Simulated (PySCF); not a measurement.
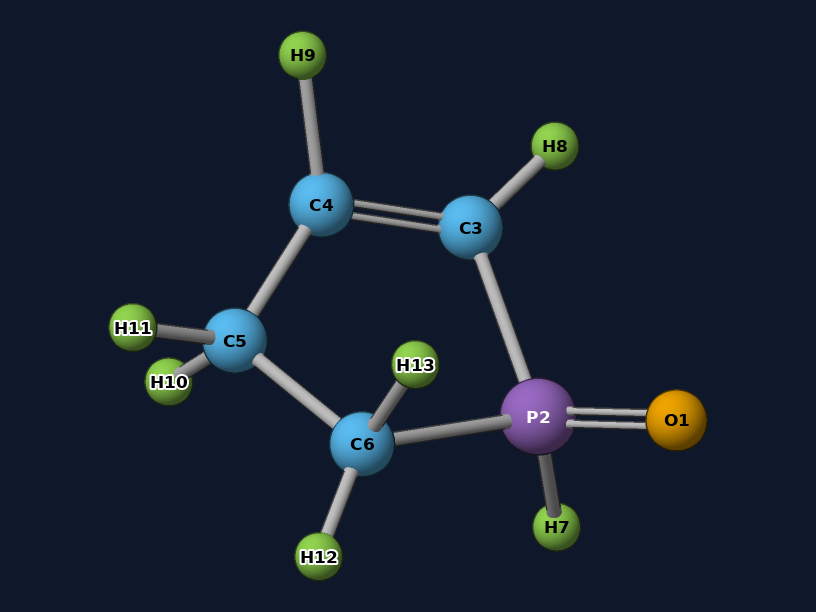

The questions are on isotropic NMR shieldings of the H atoms. Geometry: a distorted geometry made from a computed GFN2-xTB structure, not a minimum. Properties computed with GIAO PBE0/pcSseg-1 NMR shielding, non-relativistic, gas phase (PySCF 2.14.0).

Q: Which H atom is the most shielded (lowest chemical shift)?

A: H10 (28.20 ppm).

Q: Which H atom is the least shielded (highest chemical shift)?

A: H9 (21.22 ppm).

Q: How wide is the range of H shifts?

A: 6.98 ppm.

Give the isotropic NMR shieldings of the H atoms atom by atom.

| atom | σ (ppm) |
| --- | --- |
| H7 | 22.18 |
| H8 | 23.87 |
| H9 | 21.22 |
| H10 | 28.20 |
| H11 | 27.46 |
| H12 | 27.20 |
| H13 | 27.34 |

Cost: the PBE0/pcSseg-1 NMR shielding run behind this (13 atoms in its input) took 13 s of wall time on one thread of Arm Neoverse V2, with a peak memory of 0.7 GiB. The host was shared with other jobs.
